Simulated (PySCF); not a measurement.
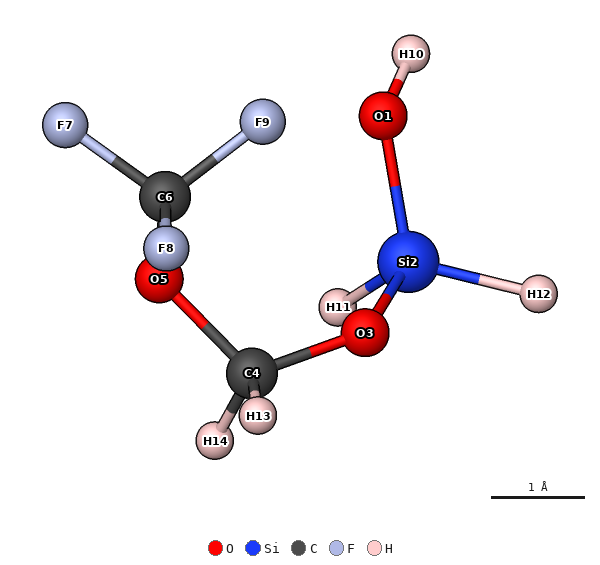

**Figure 1.** The structure (ball-and-stick view, seen at a tilt; atoms are numbered from 1 in the order of the input).

## NMR shielding calculation, with input and output: C2H5F3O3Si

System: C2H5F3O3Si, SMILES O[SiH2]OCOC(F)(F)F.
Method: GIAO PBE0/pcSseg-1 NMR shielding, non-relativistic, gas phase (PySCF 2.14.0).

The geometry comes from this level: GFN2-xTB, NEB image 2 of 0 to 8. It belongs to a series of runs on one base structure; here: NEB image 2 of 0 to 8. Figures and captions count atoms from 1; the log counts them from 0 in places.

**Input file**
```
{"job": {"kind": "nmr", "xc": "PBE0", "basis": "pcSseg-1", "pop": false}, "charge": 0, "multiplicity": 1}
O     -1.581400    -0.363300     1.524000
Si    -1.852100     0.493300     0.181100
O     -0.412000     1.063800    -0.350000
C      0.511900     0.466000    -1.135500
O      0.985900    -0.784200    -0.619200
C      1.787700    -0.729400     0.430500
F      2.252500    -1.951600     0.682100
F      2.863800     0.059200     0.237000
F      1.231200    -0.290800     1.560400
H     -2.269200    -0.695000     2.091400
H     -2.465700    -0.360700    -0.833300
H     -2.512400     1.761500     0.432600
H      1.360800     1.148900    -1.271800
H      0.098400     0.181900    -2.111400
```

The first line tells a small driver script what to run in PySCF; the rest is the geometry in Å.

Machine: 1 CPU thread, shared host.

Launched with:
```bash
OMP_NUM_THREADS=1 python <driver script> task.json out
```

**Log**
```
coarse grid: 13416 points
cycle   1  E = -892.8019406583  dE =  1.718e+00  |g| = 1.342e+00  |ddm| = 3.305e+00
cycle   2  E = -892.4798923821  dE =  3.220e-01  |g| = 1.951e+00  |ddm| = 1.885e+00
cycle   3  E = -893.1007218659  dE = -6.208e-01  |g| = 1.033e-01  |ddm| = 1.260e+00
cycle   4  E = -893.1017303024  dE = -1.008e-03  |g| = 7.551e-02  |ddm| = 1.130e-01
cycle   5  E = -893.1026549190  dE = -9.246e-04  |g| = 8.427e-03  |ddm| = 4.327e-02
cycle   6  E = -893.1026642907  dE = -9.372e-06  |g| = 3.513e-03  |ddm| = 6.392e-03
cycle   7  E = -893.1026662817  dE = -1.991e-06  |g| = 9.244e-04  |ddm| = 2.422e-03
final grid: 129640 points
cycle   8  E = -893.2039139946  dE = -4.005e-05  |g| = 1.193e-02  |ddm| = 1.828e-02
cycle   9  E = -893.2038936234  dE =  2.037e-05  |g| = 1.633e-02  |ddm| = 1.436e-02
cycle  10  E = -893.2039371129  dE = -4.349e-05  |g| = 7.452e-04  |ddm| = 8.700e-03
cycle  11  E = -893.2039372051  dE = -9.222e-08  |g| = 3.045e-04  |ddm| = 6.532e-04
cycle  12  E = -893.2039372195  dE = -1.436e-08  |g| = 7.892e-05  |ddm| = 1.893e-04
cycle  13  E = -893.2039372205  dE = -9.529e-10  |g| = 2.293e-05  |ddm| = 6.138e-05
```

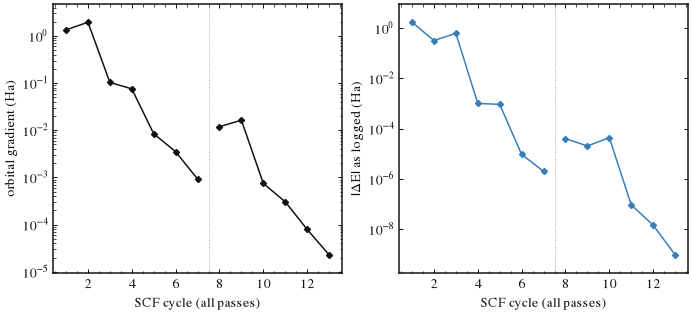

**Figure 2.** Convergence of the self-consistent field: orbital gradient and size of the energy change against the SCF cycle. The dotted line marks the change from a coarse to the final integration grid. The first 7 cycles use a coarse grid, the final grid takes over at cycle 8, and the field converges after 13 cycles in all.

```
converged SCF energy = -893.2039372205

GIAO shielding tensors (ppm)
atom      isotropic    diamagn.    paramagn.     s11        s22        s33       span
  0 O      295.585     389.503     -93.918    257.506    283.307    345.942     88.436
  1 Si     380.041     880.276    -500.235    367.721    380.566    391.836     24.115
  2 O      240.038     396.987    -156.948    172.860    203.669    343.586    170.725
  3 C       96.550     239.905    -143.354     69.872    100.662    119.117     49.245
  4 O      178.665     400.425    -221.760    140.887    182.299    212.809     71.922
  5 C       55.686     236.650    -180.964     49.481     53.183     64.393     14.911
  6 F      243.115     468.833    -225.718    175.322    198.305    355.718    180.396
  7 F      253.807     470.828    -217.021    162.689    231.978    366.754    204.065
  8 F      234.009     475.838    -241.829    163.487    202.854    335.687    172.200
  9 H       30.189      30.445      -0.256     21.761     23.914     44.893     23.132
 10 H       26.538      29.849      -3.311     23.633     24.214     31.765      8.132
 11 H       26.835      29.111      -2.276     22.921     24.690     32.895      9.974
 12 H       25.879      28.092      -2.213     21.267     26.628     29.742      8.475
 13 H       26.291      28.700      -2.409     21.137     26.330     31.405     10.268
```

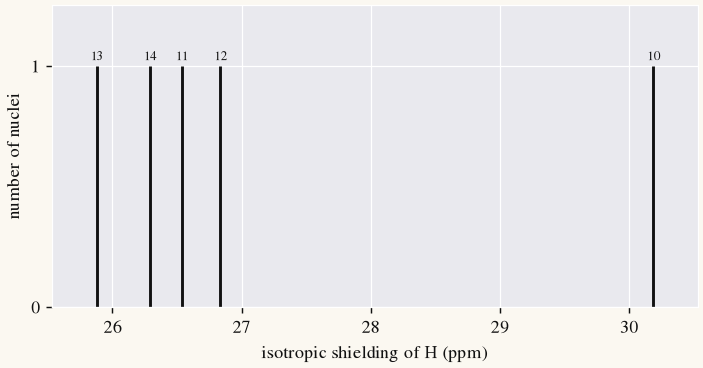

**Figure 3.** Isotropic shieldings of the hydrogen nuclei in this fixed geometry, labelled by atom number; shielding grows to the right, so chemical shift grows to the left. The least shielded is H13 (25.9 ppm), the most shielded H10 (30.2 ppm).

**Key numbers**

```json
{"quantity": "outcome", "value": "converged"}
{"quantity": "total energy", "value": "−893.203937 hartree"}
{"quantity": "HOMO", "value": "−8.88 eV"}
{"quantity": "LUMO", "value": "0.58 eV"}
{"quantity": "dipole moment", "value": "3.29 D"}
{"quantity": "isotropic shielding, O", "value": "178.7 to 295.6 ppm"}
{"quantity": "isotropic shielding, Si", "value": "380.0 ppm"}
{"quantity": "isotropic shielding, C", "value": "55.7 to 96.6 ppm"}
{"quantity": "isotropic shielding, F", "value": "234.0 to 253.8 ppm"}
{"quantity": "isotropic shielding, H", "value": "25.9 to 30.2 ppm"}
{"quantity": "wall time", "value": "60 s"}
{"quantity": "peak memory", "value": "0.83 GiB"}
```

Hardware used: one thread of Intel Xeon at 2.5 GHz. The machine was shared with other jobs.
